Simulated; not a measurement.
# 1T-GeCl2 under W2N(OH)2 MXene, AB: dipole of the cell against applied field, fitted and tested on a withheld row

System: 1T-GeCl2 under W2N(OH)2 MXene, AB, 2 Cl, 1 Ge, 2 H, 2 O, 2 W and 1 N in the cell. Cell as run: a = 2.881, b = 2.881, c = 32.186 Å, angles 90.0, 90.0, 120.0°, 10 atoms. From the study “Stack of 1T-GeCl2 under W2N(OH)2 MXene, shifted by a third of the diagonal in a perpendicular field”.

Method: plane-wave DFT, PBE-D3(BJ), built-in PAW; response to a field along the normal, atoms held. The program's warnings: vacuum below Fermi and xc potential rough in thin density. There is no gap over 0.03 eV, with or without the field. The main runs have no spin polarisation; a magnetic state could lie lower and would change these results. Spin-orbit coupling is left out, which matters for the bands of elements this heavy.

Computed values, one withheld:

```
applied field (V/Å)  dipole of the cell (e·Å)
              -0.25                   -0.0486
              -0.03                    0.1092
                  0                    0.1304
               0.03                    0.1515
               0.15                         ?
               0.25                    0.3045
```

**Question.** What dipole of the cell should the row at applied field = 0.15 V/Å hold? Fit a suitable law to the other rows.

**Law.** In a weak field the induced dipole is proportional to the field, so the points should lie on a straight line whose intercept is the permanent dipole. In symbols, p = c0 + c1 F, with dipole of the cell in e·Å.

**Fit.** Least squares on 5 rows: the means are 0 for F and 0.1294 for the value; the sums about the means are Sxx = 0.1268 and Sxy = 0.089544. So c1 = Sxy/Sxx = 0.706183 and c0 = 0.1294 − c1 × 0 = 0.1294.

```
applied field (V/Å)  computed       fit  computed − fit
              -0.25   -0.0486  -0.04715        -0.00145
              -0.03    0.1092   0.10821         0.00099
                  0    0.1304   0.12940         0.00100
               0.03    0.1515   0.15059         0.00091
               0.25    0.3045   0.30595        -0.00145
```

The slope, 0.706 e Å²/V, is the response of the cell; times 14.40 eV Å it is a polarisability volume α of 10.2 Å³. Over the cell's area of 7.191 Å², 4πα/A = 17.8 Å, which in a slab model is d (1 − 1/ε).

**Prediction.** At applied field = 0.15 V/Å the law predicts 0.23533 e·Å. The computed value is 0.2352 e·Å, 0.00013 below the prediction (0.1 % of it). The row lies between fitted rows, so this is an interpolation. The miss is smaller than the rms residual of the fit, 0.00118.

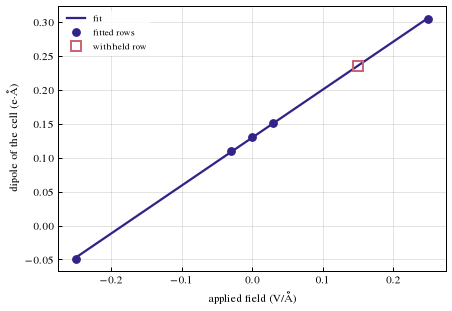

The rows, the fitted law and the withheld row.

Wall times in the study that this comes from, which may hold more runs than are used here (PBE-D3(BJ), GeH2W2NCl2O2, 10 atoms, k-mesh 18×18×1, cutoff 420 eV), all on 4 threads of Arm Neoverse V1, shared host:

| run | runs | wall time |
| --- | --- | --- |
| SCF, bands and DOS | 2 | 59 to 87 s each |
| SCF and bands | 4 | 54 to 58 s each |

[Logs are printed without paths, hosts, clocks, repeated set-up lines and the standing remarks that a program may print on its own settings, such as how far it seeks lower states.]

[Hosts, paths, dates, database ids (printed as entryN), source tags and the programs' standing remarks are cut or masked in the printed files.]

[Maps of the electrostatic potential energy from the program leave out the sawtooth potential of an applied field or a dipole correction, so their vacuum need not be flat; planar profiles and work functions include it.]
